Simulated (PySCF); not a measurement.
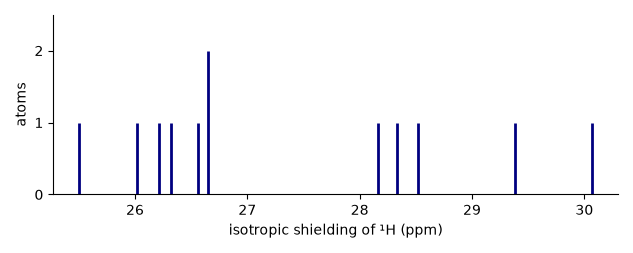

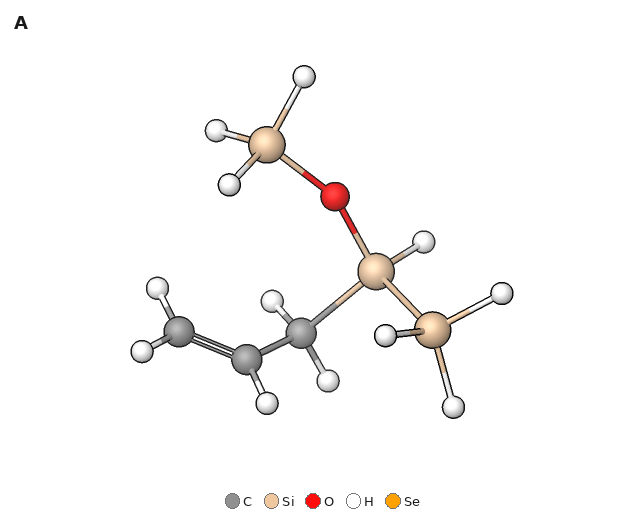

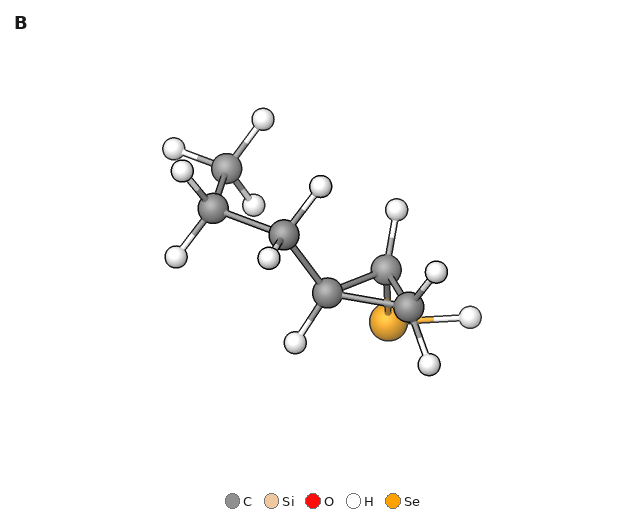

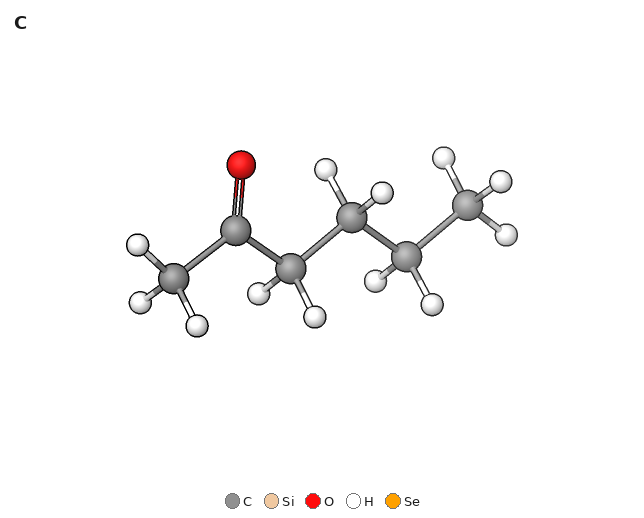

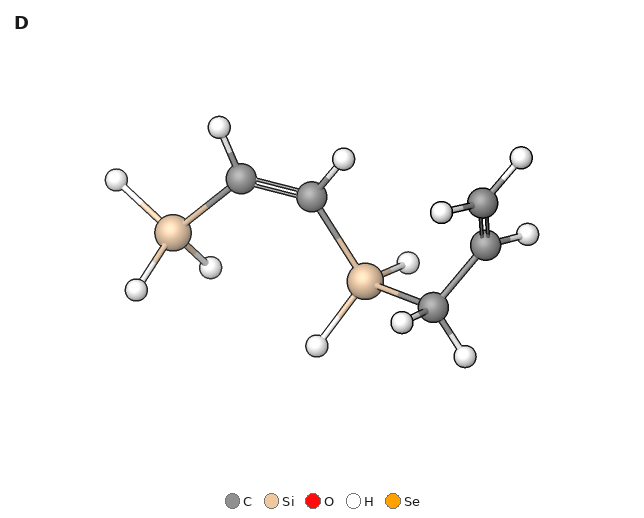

The sticks are computed shieldings of one of the molecules, for one fixed geometry (GFN2-xTB) with near-equal lines merged to their mean. Low shielding means a high chemical shift. Method: GIAO PBE0/pcSseg-1 NMR shielding, non-relativistic, gas phase (PySCF 2.14.0).

Which molecule gives this pattern?

Answer. A, `C=CC[Si@H]([SiH3])O[SiH3]`. Its 12 H atoms give lines at 25.50, 26.01, 26.21, 26.32, 26.56, 26.65 (2 atoms), 28.16, 28.33, 28.52, 29.39, 30.07 ppm.

The geometry is semi-empirical. Around Si such bond lengths and angles can be off by a tenth of an ångström or more and by several degrees, and values that hang on the shape move with them.

Run times: 4 timed runs behind this (PBE0/pcSseg-1 NMR shielding; inputs of 19 atoms) took 17 to 45 s of wall time each, on one thread (processor not recorded).
